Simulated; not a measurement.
```sh
dft run in.yaml --threads 2 --pin off --events-out ev --progress --plain --max-ram 4352MiB
```

```yaml
crystal:
  periodic: [false, false, false]
  atoms:
    - {symbol: C, position_ang: [-0.704613, -0.316075, -0.523450]}
    - {symbol: Si, position_ang: [0.657390, 0.498246, 0.408247]}
    - {symbol: Te, position_ang: [0.148460, -1.837067, 0.860345]}
    - {symbol: H, position_ang: [-0.554770, -0.599591, -1.559566]}
    - {symbol: H, position_ang: [-1.736502, -0.093294, -0.274565]}
    - {symbol: H, position_ang: [0.292802, 1.517591, 1.416815]}
    - {symbol: H, position_ang: [1.897232, 0.830191, -0.327826]}
basis:
  gaussian: {orbitals: def2-TZVPP}
hamiltonian: {xc: pbe0, dispersion: d4}
output: {orbitals: {seedname: orbitals}}
```

Work out the structure from the coordinates.

The molecule is CH₄SiTe. The point group is Cs.

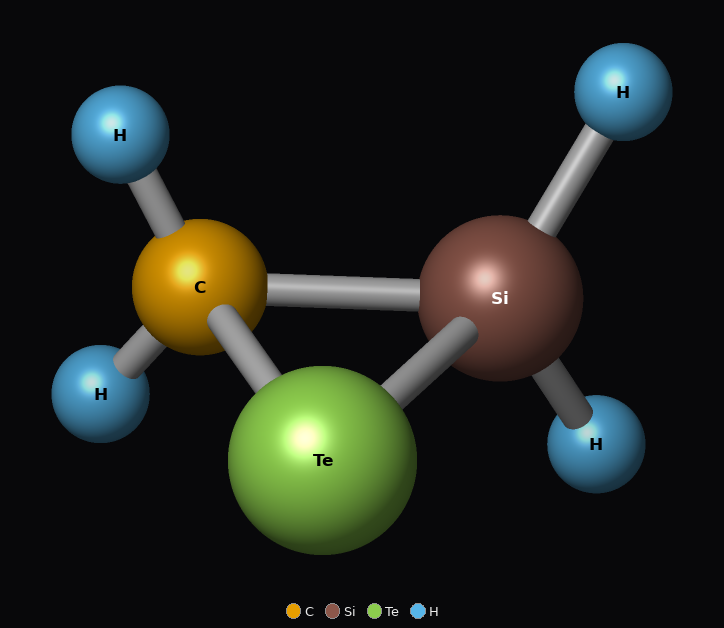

The PBE0-D4/def2-TZVPP run behind this (7 atoms in its input) took 2.6 s on 2 threads of AMD EPYC 7R43. The host was shared, and the program was a development build.
